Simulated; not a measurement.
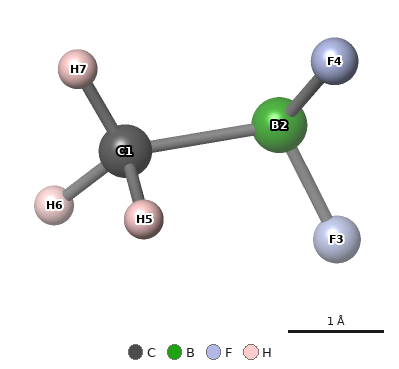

CH3BF2, before the relaxation. Style: ball-and-stick. Shown from a free direction.

It is one of the separated products of a reaction.

Method: RKS PBE0-D4/def2-TZVP.

The input:
```yaml
crystal:
  periodic: [false, false, false]
  atoms:
    - {symbol: C, position_ang: [0.412845, -0.866053, 1.265121]}
    - {symbol: B, position_ang: [1.086802, 0.643181, 0.887836]}
    - {symbol: F, position_ang: [2.096934, 0.477299, -0.043327]}
    - {symbol: F, position_ang: [1.493557, 1.215100, 2.066963]}
    - {symbol: H, position_ang: [1.343792, -1.348015, 1.572725]}
    - {symbol: H, position_ang: [0.038420, -1.627043, 0.548836]}
    - {symbol: H, position_ang: [-0.258504, -0.854221, 2.124908]}
basis:
  gaussian: {orbitals: def2-TZVP}
hamiltonian: {xc: pbe0, dispersion: d4}
relax: {f_tol: 0.005, max_steps: 200}
```

Command:
```bash
dft run in.yaml --threads 4 --pin off --events-out ev --progress --plain --max-ram 66560MiB --backend cpu
```

Question: Predict the outcome.

Answer: The atom that moves furthest after the best rigid fit is H5 (0.36 Å). By element the largest moves are H 0.36 Å, B 0.35 Å, F 0.26 Å, C 0.15 Å. Some distances before and after: C1–B2 1.695 → 1.555 Å, B2–F3 1.384 → 1.323 Å, B2–F4 1.372 → 1.323 Å, C1–H6 1.110 → 1.091 Å. Among the angles between lasting bonds that change: B2–C1–H6 126.9° → 112.0°, C1–B2–F4 107.3° → 122.2°, C1–B2–F3 109.5° → 122.0°. After 7 geometry steps the energy has fallen by 153.8 kJ/mol. Largest force component: 4.8 eV/Å at the start, 0.0019 eV/Å at the end.

Step by step:

```tsv
step	E − E(0), kJ/mol	largest force component, eV/Å
0	0.00	4.7713
1	-98.16	2.2228
2	-115.76	3.8493
3	-151.33	0.4542
4	-153.35	0.2242
5	-153.78	0.0574
6	-153.80	0.0103
7	-153.80	0.0019
```

The structure at the end:

```xyz
7

C     0.5331   -0.9262    1.3348
B     1.2887    0.3984    1.0321
F     1.8945    0.6120   -0.1245
F     1.3896    1.3708    1.9233
H     1.2470   -1.6522    1.7411
H     0.1093   -1.3700    0.4330
H    -0.2484   -0.7926    2.0833
```

The end point in the same view:

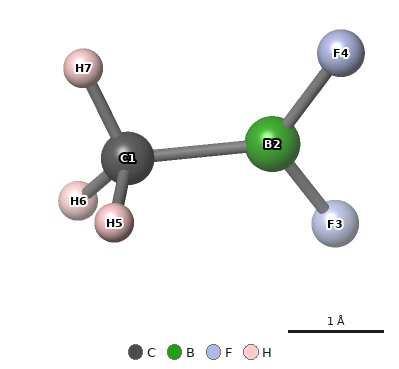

The PBE0-D4/def2-TZVP relaxation behind this (7 atoms in its input) took 9.5 s (wall time) on 4 threads of AMD EPYC 7R13. The host was shared with other jobs. The program was a development build.
